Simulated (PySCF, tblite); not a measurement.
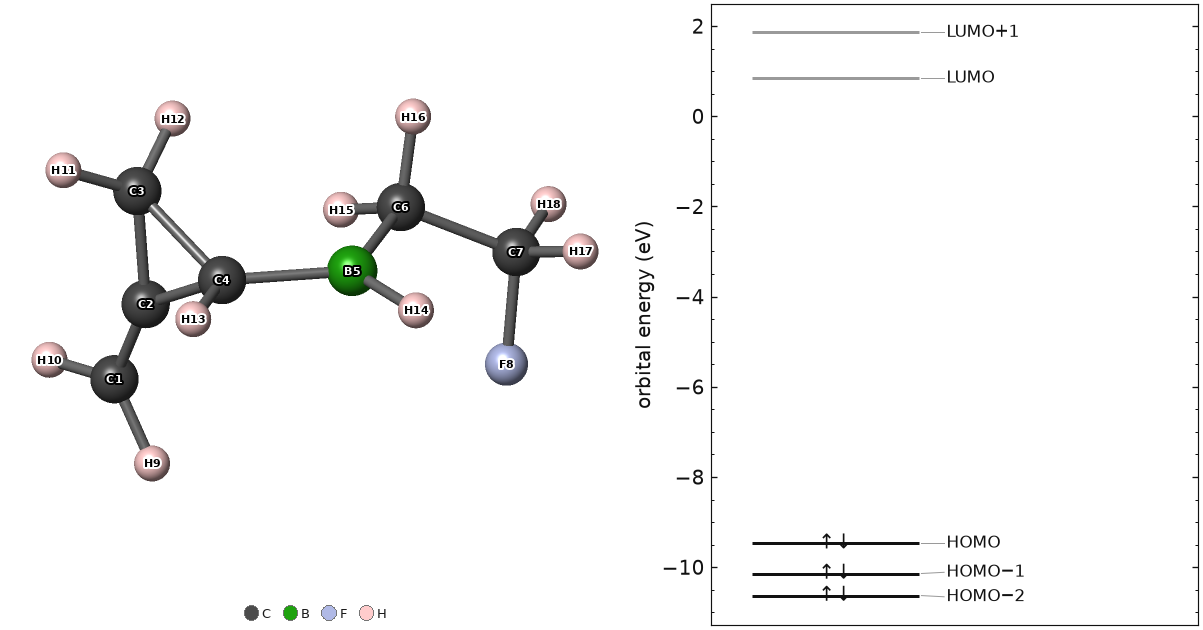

C₆H₁₀BF, SMILES C=C1C[C@@H]1BCCF. Kohn-Sham orbital energies near the frontier, ωB97X-D/def2-SVPD with PySCF 2.14.0, at a GFN2-xTB geometry (a minimum by its frequencies), isolated molecule; empty levels in grey, levels within 0.03 eV side by side.

Where do the frontier orbitals lie?

Answer. HOMO at −9.47 eV, LUMO at 0.84 eV, 10.31 eV apart.

How far below the HOMO does the next level lie?

Answer. 0.67 eV.

List the levels with the atoms that carry most of them (a dash for levels above zero or within 0.03 eV of another, where shares mean little).

Answer.
| orbital | energy (eV) | Löwdin shares |
| --- | --- | --- |
| LUMO+1 | 1.86 | – |
| LUMO | 0.84 | – |
| HOMO | −9.47 | C1 38 %, C2 34 %, C4 7 % |
| HOMO−1 | −10.14 | C2 23 %, C3 17 %, C4 16 % |
| HOMO−2 | −10.63 | C6 17 %, C4 15 %, B5 15 % |

Known limits of this run: the tight-binding geometry is rougher than a DFT one and adds to the error; one conformer of a flexible molecule; empty levels above zero depend strongly on the basis.

Wall time with 18 atoms in the input: TDDFT wB97X-D/def2-SVPD in PySCF, 74 s, on one thread of Arm Neoverse V1. The times give a sense of scale. The hosts were shared, so the times are rough.
